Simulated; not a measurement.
# Rh2O3: how the settings move a single-point run

Question: which choices in the input matter for Rh2O3? The cell is built on a prototype (A-La2O3 type) and needn't be the phase found in nature.

Method: reference: DFT, PBEsol, plane waves, PAW.

2 further runs of the same task are left out: 2 that didn't finish.

### Step 1. The starting structure

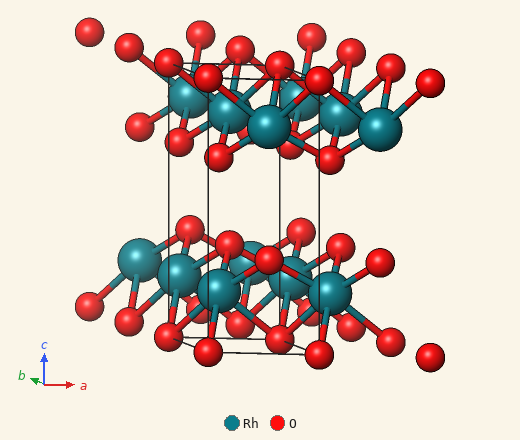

Start, viewed slightly off an axis; rhodium blue, oxygen red. 2×3×1 cells are drawn. Atoms on the faces are drawn again on the opposite ones.

As a file:

```cif
data_structure
_symmetry_space_group_name_H-M 'P-3m1'
_symmetry_Int_Tables_number 164
_cell_length_a 2.9795
_cell_length_b 2.9795
_cell_length_c 7.3334
_cell_angle_alpha 90.000
_cell_angle_beta 90.000
_cell_angle_gamma 120.000
_cell_volume 56.38
loop_
_atom_site_label
_atom_site_type_symbol
_atom_site_symmetry_multiplicity
_atom_site_Wyckoff_symbol
_atom_site_fract_x
_atom_site_fract_y
_atom_site_fract_z
_atom_site_occupancy
Rh1 Rh 2 d 0.33333 0.66667 0.19013 1
O1 O 1 a 0.00000 0.00000 0.00000 1
O2 O 2 d 0.33333 0.66667 0.67641 1
```

### Step 2. Reference

The input, input.yaml:

```yaml
crystal:
  lattice:
    - [2.9795461551, 0.0, 0.0]
    - [-1.4897730776, 2.580362662, 0.0]
    - [0.0, 0.0, 7.3334340128]
  atoms:
    - { symbol: Rh, position: [0.3333333333, 0.6666666667, 0.1901297434] }
    - { symbol: Rh, position: [0.6666666667, 0.3333333333, 0.8098702566] }
    - { symbol: O, position: [0.0, 0.0, 0.0] }
    - { symbol: O, position: [0.3333333333, 0.6666666667, 0.6764130483] }
    - { symbol: O, position: [0.6666666667, 0.3333333333, 0.3235869517] }
kpoints:
  mp_grid: { grid: [6, 6, 2] }
hamiltonian:
  xc: pbesol
scf:
  occupations: { method: fermi_dirac, width: 0.02 }
  n_extra_bands: 5
output:
  forces: true
  stress: true
  eigenvalues: true
```

The run is started by

```
$ dft run input.yaml --threads 4 --pin off --max-ram 4608MiB --backend cpu --events-out ev --progress --plain --runs-dir out
```

Excerpt of the output:

```text
[...]
Basis set: ecut = 420 eV, 1057 PW (Γ), exchange–correlation on 40×40×100 points (8 copies of the dense FFT grid, shifted against one another)
[...]
k-points: 14 of 72
[...]
SCF iter   1: F=—  HF=-14354.902880 eV  |F-HF|=—  |Δ(HF+E_count)|=         —  Δρ=2.47e-2  dr2=4.12e-1  ethr=1.77e-3  ⟨swp⟩=6.1  Hψ=1743  notcnv=0
preconditioner: auto → LDOS  [insulator: Δε(μ)=0.121 eV  Ē_g=9.180 eV  σ=0.020 eV  W_gap=0.75  n_scr=24 (ndim 8)  ℏωp=29.7 eV  f_vac=0.113  D(μ)=1.13/eV (n_scr^D=4)  ε∞_Penn≈11.4  β→1.0]
SCF iter   2: F=—  HF=-14354.976348 eV  |F-HF|=—  |Δ(HF+E_count)|=   7.35e-2  Δρ=3.36e-2  dr2=1.01e0  ethr=7.92e-4  ⟨swp⟩=3.0  Hψ=893  notcnv=0  defer=10  recentre
[...]
SCF iter   8: F=—  HF=-14354.844581 eV  |F-HF|=—  |Δ(HF+E_count)|=   5.16e-5  Δρ=4.45e-5  dr2=1.71e-6  ethr=1.28e-8  ⟨swp⟩=2.1  Hψ=644  notcnv=0  defer=10
SCF iter   9: F=-14354.844581 eV  HF=-14354.844581 eV  |F-HF|=3.33e-8  |Δ(HF+E_count)|=   3.54e-7  Δρ=8.94e-6  dr2=4.36e-8  ethr=1.92e-10  ⟨swp⟩=7.6  Hψ=2054  notcnv=0
[...]
SCF converged after 9 iterations
Free energy (F): -14354.844581 eV
[...]
E sigma→0 (E₀):  -14354.843827 eV
[...]
Fermi energy:    13.115080 eV
[...]
  P = ⅓ Tr σ = -2.8667 GPa (-28.667 kbar)
[...]
```

It took 1.2 s on 4 threads of Arm Neoverse N1, shared host; peak memory 0.33 GiB.

### Step 3. Changing settings: mixing.beta 0.05

input.yaml: that of step 2 with these lines changed.

```diff
@@ -18,2 +18,4 @@
   n_extra_bands: 5
+  mixing: { beta: 0.05 }
+  max_iter: 95
 output:
```

The run is started by

```
$ dft run input.yaml --threads 4 --pin off --max-ram 4608MiB --backend cpu --events-out ev --progress --plain --runs-dir out
```

Output, shortened:

```text
Warning: RAYON_NUM_THREADS=4 ignored (pool sized by the plan → 4); use --threads N
scf.n_extra_bands = 5 over 26 filled bands (N_el = 52.0): the run solves 31 bands
[...]
Pseudopotentials: kind: paw
Pseudopotential: Rh, paw, valence charge 17, recommended cutoff 420 eV (normal), Rh.paw
Pseudopotential: O, paw, valence charge 6, recommended cutoff 420 eV (normal), O.paw
Functional definition: PBEsol
[...]
Crystal: 5 atoms, lattice volume = 56.382 Å³
Basis set: ecut = 420 eV, 1057 PW (Γ), exchange–correlation on 40×40×100 points (8 copies of the dense FFT grid, shifted against one another)
Bands: 31, of which v1, the nominal top of the filled ones, is band 26 counted from 1 (25 counted from 0)
Symmetry: 12 space group operations
Space group: P-3m1 (ITA 164), of the structure as read, at distance tolerance 3.8e-5 Å
k-points: 14 of 72
[...]
SCF iter   1: F=—  HF=-14354.902880 eV  |F-HF|=—  |Δ(HF+E_count)|=         —  Δρ=2.47e-2  dr2=4.12e-1  ethr=1.77e-3  ⟨swp⟩=6.1  Hψ=1743  notcnv=0
[...]
SCF iter   8: F=-14354.844581 eV  HF=-14354.844581 eV  |F-HF|=6.50e-9  |Δ(HF+E_count)|=   3.49e-7  Δρ=6.57e-6  dr2=9.82e-9  ethr=1.92e-10  ⟨swp⟩=8.9  Hψ=1903  notcnv=0
[...]
SCF converged after 8 iterations
Free energy (F): -14354.844581 eV
[...]
E sigma→0 (E₀):  -14354.843827 eV
Entropy (-TS):   -0.001509 eV (-0.302 meV/atom)
Fermi energy:    13.115160 eV
[...]
--- Forces (eV/Å), atoms counted from 1 ---
  atom   1  Rh    -0.00000000     0.00000000     0.35830803
  atom   2  Rh     0.00000000    -0.00000000    -0.35830803
  atom   3  O      0.00000000     0.00000000     0.00000000
  atom   4  O      0.00000000    -0.00000000     0.29305243
  atom   5  O     -0.00000000     0.00000000    -0.29305243
[...]
--- Stress (GPa, compression-positive) ---
       -4.136929       0.000000      -0.000000
        0.000000      -4.136929       0.000000
       -0.000000       0.000000      -0.326203
  P = ⅓ Tr σ = -2.8667 GPa (-28.667 kbar)
--- Band table (eV; the first three rows and the last of 14) ---
[...]
```

Run time: 1.2 s. Hardware: 4 threads of Arm Neoverse N1, shared host; peak memory 0.33 GiB.

With the changed mixing the energy agrees within 0.5 meV/atom. Cost: 8 SCF cycles against 9.

### Step 4. Changing settings: mixing.ndim 1

input.yaml: that of step 2 with these lines changed.

```diff
@@ -18,2 +18,4 @@
   n_extra_bands: 5
+  mixing: { ndim: 1 }
+  max_iter: 70
 output:
```

The run is started by

```
$ dft run input.yaml --threads 4 --pin off --max-ram 4608MiB --backend cpu --events-out ev --progress --plain --runs-dir out
```

Output, shortened:

```text
Warning: RAYON_NUM_THREADS=4 ignored (pool sized by the plan → 4); use --threads N
scf.n_extra_bands = 5 over 26 filled bands (N_el = 52.0): the run solves 31 bands
[...]
Pseudopotentials: kind: paw
Pseudopotential: Rh, paw, valence charge 17, recommended cutoff 420 eV (normal), Rh.paw
Pseudopotential: O, paw, valence charge 6, recommended cutoff 420 eV (normal), O.paw
Functional definition: PBEsol
[...]
Crystal: 5 atoms, lattice volume = 56.382 Å³
Basis set: ecut = 420 eV, 1057 PW (Γ), exchange–correlation on 40×40×100 points (8 copies of the dense FFT grid, shifted against one another)
Bands: 31, of which v1, the nominal top of the filled ones, is band 26 counted from 1 (25 counted from 0)
Symmetry: 12 space group operations
Space group: P-3m1 (ITA 164), of the structure as read, at distance tolerance 3.8e-5 Å
k-points: 14 of 72
[...]
SCF iter   1: F=—  HF=-14354.902880 eV  |F-HF|=—  |Δ(HF+E_count)|=         —  Δρ=2.47e-2  dr2=4.12e-1  ethr=1.77e-3  ⟨swp⟩=6.1  Hψ=1743  notcnv=0
[...]
SCF iter  30: F=-14354.844581 eV  HF=-14354.844581 eV  |F-HF|=5.41e-9  |Δ(HF+E_count)|=   5.80e-9  Δρ=2.42e-6  dr2=1.24e-8  ethr=3.74e-11  ⟨swp⟩=5.6  Hψ=1251  notcnv=0
[...]
SCF converged after 30 iterations
Free energy (F): -14354.844581 eV
[...]
E sigma→0 (E₀):  -14354.843827 eV
Entropy (-TS):   -0.001509 eV (-0.302 meV/atom)
Fermi energy:    13.115181 eV
[...]
--- Forces (eV/Å), atoms counted from 1 ---
  atom   1  Rh    -0.00000000     0.00000000     0.35838296
  atom   2  Rh     0.00000000    -0.00000000    -0.35838296
  atom   3  O     -0.00000000     0.00000000     0.00000000
  atom   4  O      0.00000000    -0.00000000     0.29306597
  atom   5  O     -0.00000000     0.00000000    -0.29306597
[...]
--- Stress (GPa, compression-positive) ---
       -4.136961       0.000000      -0.000000
       -0.000000      -4.136961       0.000000
       -0.000000       0.000000      -0.326707
  P = ⅓ Tr σ = -2.8669 GPa (-28.669 kbar)
--- Band table (eV; the first three rows and the last of 14) ---
[...]
```

Run time: 2.1 s. Hardware: 4 threads of Arm Neoverse N1, shared host; peak memory 0.33 GiB.

With the changed mixing the energy agrees within 0.5 meV/atom. Cost: 30 SCF cycles against 9, 2.1 s against 1.2 s.

### Step 5. Changing settings: occupations.method methfessel_paxton, occupations.width 0.5

input.yaml: that of step 2 with these lines changed.

```diff
@@ -16,3 +16,3 @@
 scf:
-  occupations: { method: fermi_dirac, width: 0.02 }
+  occupations: { method: methfessel_paxton, width: 0.5 }
   n_extra_bands: 5
```

The run is started by

```
$ dft run input.yaml --threads 4 --pin off --max-ram 4608MiB --backend cpu --events-out ev --progress --plain --runs-dir out
```

Output, shortened:

```text
Warning: RAYON_NUM_THREADS=4 ignored (pool sized by the plan → 4); use --threads N
scf.n_extra_bands = 5 over 26 filled bands (N_el = 52.0): the run solves 31 bands
[...]
Pseudopotentials: kind: paw
Pseudopotential: Rh, paw, valence charge 17, recommended cutoff 420 eV (normal), Rh.paw
Pseudopotential: O, paw, valence charge 6, recommended cutoff 420 eV (normal), O.paw
Functional definition: PBEsol
[...]
Crystal: 5 atoms, lattice volume = 56.382 Å³
Basis set: ecut = 420 eV, 1057 PW (Γ), exchange–correlation on 40×40×100 points (8 copies of the dense FFT grid, shifted against one another)
Bands: 31, of which v1, the nominal top of the filled ones, is band 26 counted from 1 (25 counted from 0)
Symmetry: 12 space group operations
Space group: P-3m1 (ITA 164), of the structure as read, at distance tolerance 3.8e-5 Å
k-points: 14 of 72
[...]
SCF converged after 7 iterations
Stability not checked: this state was not tested for a lower state beside it, because cold or Methfessel-Paxton smearing, or corrected tetrahedra, fill the levels in a way that the test cannot read (fill_not_monotonic; see scf.lower_state_search)
Free energy (F): -14354.797529 eV
[...]
E sigma→0 (E₀):  -14354.829411 eV
Entropy (-TS):   0.127527 eV (25.505 meV/atom)
Fermi energy:    13.011955 eV
[...]
--- Forces (eV/Å), atoms counted from 1 ---
  atom   1  Rh    -0.00000000     0.00000000     0.52184761
  atom   2  Rh     0.00000000    -0.00000000    -0.52184761
  atom   3  O      0.00000000     0.00000000     0.00000000
  atom   4  O      0.00000000    -0.00000000     0.42728191
  atom   5  O     -0.00000000     0.00000000    -0.42728191
[...]
--- Stress (GPa, compression-positive) ---
       -4.328852      -0.000000      -0.000000
       -0.000000      -4.328852       0.000000
       -0.000000       0.000000      -0.798935
  P = ⅓ Tr σ = -3.1522 GPa (-31.522 kbar)
--- Band table (eV; the first three rows and the last of 14) ---
[...]
```

Wall time 1.1 s (4 threads of Arm Neoverse N1, shared host); peak memory 0.33 GiB.

Changing the smearing moves the energy by +2.9 meV/atom (σ→0 values), and the largest force goes from 0.36 to 0.52 eV/Å. Cost: 7 SCF cycles against 9.

### Step 6. Changed: ecutrho_ratio 12

input.yaml: that of step 2 with these lines changed.

```diff
@@ -18,2 +18,3 @@
   n_extra_bands: 5
+  max_iter: 88
 output:
@@ -22 +23,3 @@
   eigenvalues: true
+basis:
+  ecutrho_ratio: 12
```

The run is started by

```
$ dft run input.yaml --threads 4 --pin off --max-ram 4608MiB --backend cpu --events-out ev --progress --plain --runs-dir out
```

Output, shortened:

```text
Warning: RAYON_NUM_THREADS=4 ignored (pool sized by the plan → 4); use --threads N
scf.n_extra_bands = 5 over 26 filled bands (N_el = 52.0): the run solves 31 bands
[...]
Pseudopotentials: kind: paw
Pseudopotential: Rh, paw, valence charge 17, recommended cutoff 420 eV (normal), Rh.paw
Pseudopotential: O, paw, valence charge 6, recommended cutoff 420 eV (normal), O.paw
Functional definition: PBEsol
[...]
Crystal: 5 atoms, lattice volume = 56.382 Å³
Basis set: ecut = 420 eV, 1057 PW (Γ), exchange–correlation on 72×72×180 points (8 copies of the dense FFT grid, shifted against one another)
Bands: 31, of which v1, the nominal top of the filled ones, is band 26 counted from 1 (25 counted from 0)
Symmetry: 12 space group operations
Space group: P-3m1 (ITA 164), of the structure as read, at distance tolerance 3.8e-5 Å
k-points: 14 of 72
[...]
SCF iter   1: F=—  HF=-14354.902875 eV  |F-HF|=—  |Δ(HF+E_count)|=         —  Δρ=2.47e-2  dr2=4.12e-1  ethr=1.77e-3  ⟨swp⟩=6.1  Hψ=1750  notcnv=0
[...]
SCF iter   7: F=-14354.844517 eV  HF=-14354.844517 eV  |F-HF|=7.79e-10  |Δ(HF+E_count)|=   2.19e-7  Δρ=1.06e-5  dr2=3.00e-8  ethr=1.92e-10  ⟨swp⟩=8.9  Hψ=1938  notcnv=0
[...]
SCF converged after 7 iterations
Free energy (F): -14354.844517 eV
[...]
E sigma→0 (E₀):  -14354.843762 eV
Entropy (-TS):   -0.001509 eV (-0.302 meV/atom)
Fermi energy:    13.115155 eV
[...]
--- Forces (eV/Å), atoms counted from 1 ---
  atom   1  Rh    -0.00000000     0.00000000     0.35823486
  atom   2  Rh     0.00000000    -0.00000000    -0.35823486
  atom   3  O      0.00000000    -0.00000000     0.00000000
  atom   4  O      0.00000000    -0.00000000     0.29308448
  atom   5  O     -0.00000000     0.00000000    -0.29308448
[...]
--- Stress (GPa, compression-positive) ---
       -4.136902       0.000000      -0.000000
       -0.000000      -4.136902       0.000000
       -0.000000       0.000000      -0.326221
  P = ⅓ Tr σ = -2.8667 GPa (-28.667 kbar)
--- Band table (eV; the first three rows and the last of 14) ---
[...]
```

Wall time 1.4 s (4 threads of Arm Neoverse N1, shared host); peak memory 0.42 GiB.

Changing the numerical grids leaves the energy as it was (0.0 meV/atom).

### Step 7. Changed: exchange pbe, correlation pbe, coeff 0.15, omega 0.5

input.yaml: that of step 2 with these lines changed.

```diff
@@ -14,3 +14,3 @@
 hamiltonian:
-  xc: pbesol
+  xc: { exchange: pbe, correlation: pbe, exx: { coeff: 0.15, omega: 0.5 } }
 scf:
```

The run is started by

```
$ dft run input.yaml --threads 4 --pin off --max-ram 4608MiB --backend cpu --events-out ev --progress --plain --runs-dir out
```

Output, shortened:

```text
Warning: output.stress: scf.convergence.dr2_threshold = 1e-7 eV (the SCF's general default) is looser than the 5e-10 eV advised for a printed stress (1e-10 eV for each atom of the cell: 5). What an SCF threshold leaves in a stress goes as its square root, and in the free energy as the [...]
Warning: output.stress: scf.exx.energy_threshold = 1e-6 eV is looser than the 5e-8 eV advised for a stress under a hybrid functional (1e-8 eV for each atom of the cell: 5). Every SCF of the exchange loop can meet its threshold on dr2 while the loop round them stops early: no threshold on [...]
Warning: RAYON_NUM_THREADS=4 ignored (pool sized by the plan → 4); use --threads N
scf.n_extra_bands = 5 over 26 filled bands (N_el = 52.0): the run solves 31 bands
[...]
Pseudopotentials: kind: paw
Pseudopotential: Rh, paw, valence charge 17, recommended cutoff 420 eV (normal), Rh.paw
Pseudopotential: O, paw, valence charge 6, recommended cutoff 420 eV (normal), O.paw
Functional definition: unnamed
[...]
Crystal: 5 atoms, lattice volume = 56.382 Å³
Basis set: ecut = 420 eV, 1057 PW (Γ), exchange–correlation on 40×40×100 points (8 copies of the dense FFT grid, shifted against one another)
[...]
SCF iter   5: F=-14504.873665 eV  HF=-14504.873665 eV  |F-HF|=9.40e-10  |Δ(HF+E_count)|=   2.72e-9  Δρ=1.78e-6  dr2=1.12e-9  ethr=2.01e-12  ⟨swp⟩=3.6  Hψ=1160  notcnv=0  defer=1
[...]
hybrid outer 2: dexx = +3.033e-7 eV, tail = 1.37e-8 eV, Δε = 2.02e-3 eV (about 3.66e-5 eV left of the loop's levels), ΔF = 6.11e-3 eV/Å (tail 5.94e-4)
hybrid SCF converged: 2 outer / 13 inner (+9 warm-up), last move |dexx| = 3.03e-7 eV, tail = 1.37e-8 eV
Stability not checked: this state was not tested for a lower state beside it, because the functional holds exact exchange (a hybrid, or Hartree-Fock), whose exchange loop this test does not read (fock_operator; see scf.lower_state_search)
Free energy (F): -14504.873665 eV
Frozen-core exchange: fock
[...]
E sigma→0 (E₀):  -14504.873665 eV
Fermi energy:    13.057626 eV
[...]
--- Forces (eV/Å), atoms counted from 1 ---
  atom   1  Rh    -0.00000000     0.00000000    -0.03777174
  atom   2  Rh     0.00000000    -0.00000000     0.03777174
  atom   3  O      0.00000000    -0.00000000     0.00000000
  atom   4  O      0.00000000    -0.00000000     0.10558592
  atom   5  O     -0.00000000     0.00000000    -0.10558592
[...]
--- Stress (GPa, compression-positive) ---
        0.837973      -0.000000      -0.000000
       -0.000000       0.837973       0.000000
       -0.000000       0.000000       0.406454
  P = ⅓ Tr σ = 0.6941 GPa (6.941 kbar)
--- Band table (eV; the first three rows and the last of 14) ---
[...]
```

Run time: 20 s. Hardware: 4 threads of Arm Neoverse N1, shared host; peak memory 0.99 GiB.

Total energies don't compare across a change of functional; the pressure goes from -2.9 to 0.7 GPa, a gap of 0.62 eV opens on the mesh and the largest force goes from 0.36 to 0.11 eV/Å. At this fixed cell a higher pressure means that this functional prefers a larger volume than the reference. Cost: 22 SCF cycles against 9, 20 s against 1.2 s.

### Step 8. Comparison

| run | ending | energy change | pressure (GPa) | gap (eV) | force (eV/Å) | cycles | time |
| --- | --- | --- | --- | --- | --- | --- | --- |
| reference | converged | 0 | -2.9 | 0.00 | 0.36 | 9 | 1.2 s |
| 1: mixing.beta 0.05 | converged | 0.0 meV/atom | -2.9 | 0.00 | 0.36 | 8 | 1.2 s |
| 2: mixing.ndim 1 | converged | 0.0 meV/atom | -2.9 | 0.00 | 0.36 | 30 | 2.1 s |
| 3: occupations.method methfessel_paxton, occupations.width 0.5 | converged | +2.9 meV/atom (σ→0) | -3.2 | 0.00 | 0.52 | 7 | 1.1 s |
| 4: ecutrho_ratio 12 | converged | 0.0 meV/atom | -2.9 | 0.00 | 0.36 | 7 | 1.4 s |
| 5: exchange pbe, correlation pbe, coeff 0.15, omega 0.5 | converged | not comparable | 0.7 | 0.62 | 0.11 | 22 | 20 s |

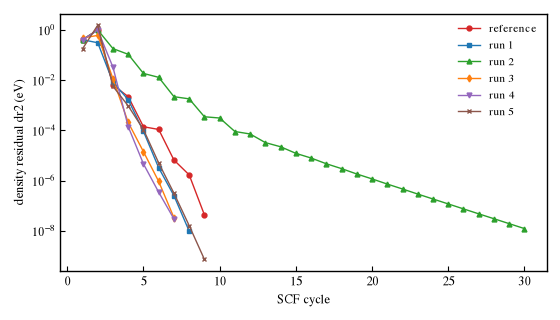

Residual by cycle in the longest SCF loop of each run; runs are numbered as in the table.

Of the variants the dearest is «exchange pbe, correlation pbe, coeff 0.15, omega 0.5» (20 s), the cheapest «occupations.method methfessel_paxton, occupations.width 0.5» (1.1 s), on a shared host. The reference leaves spin out although Rh can carry a moment, so its state need not be the lowest.
